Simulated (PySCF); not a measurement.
# Single-point calculation of CH2I2

- system: CH2I2
- method: M06-2X/def2-SVP, RKS, core potentials def2-svp (PySCF 2.14.0)

The geometry comes from this level: PBE0-D4/def2-TZVP.

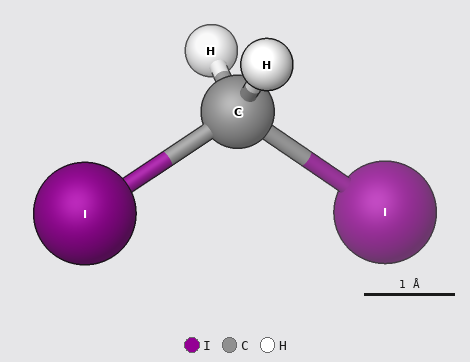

The input geometry (ball-and-stick view, seen at a tilt).

### Input (job.py)
```python
from pyscf import gto, dft

system = gto.M(
    atom=[
    ('I', (-0.649400, -0.998600, 1.624400)),
    ('C', (-0.133200, 0.090700, -0.122200)),
    ('I', (1.923900, 0.045000, -0.642100)),
    ('H', (-0.403500, 1.126400, 0.047700)),
    ('H', (-0.688000, -0.337100, -0.949100)),
],
    verbose=3,
    max_memory=1860,
    basis='def2-svp',
    ecp={'I': 'def2-svp'},
)

mf = dft.RKS(system, xc='m06-2x')
mf.grids.level = 5
mf.conv_tol = 1e-10
mf.kernel()
if not mf.converged:
    mf = mf.newton().run(mf.mo_coeff, mf.mo_occ)

e_final = mf.e_tot
print(f'total energy: {e_final:.8f} hartree')
```

Run as:
```bash
OMP_NUM_THREADS=1 python job.py
```

### Output
```
converged SCF energy = -634.489532428523
total energy: -634.48953243 hartree
```

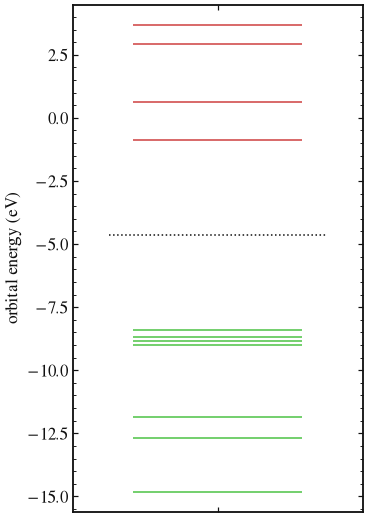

Orbital energies near the frontier; the dotted line parts filled from empty levels, and levels within 0.02 eV of each other stand side by side. Highest filled −8.41 eV, lowest empty −0.88 eV, 7.53 eV apart.

### Key numbers

```tsv
quantity	value
outcome	converged
total energy	−634.489532 hartree
basis functions	76
HOMO	−8.41 eV
LUMO	−0.88 eV
dipole moment	1.15 D
hardware	1 thread of Arm Neoverse V1, 24 GiB of memory available, shared host
wall time	26 s
peak memory	0.39 GiB
```
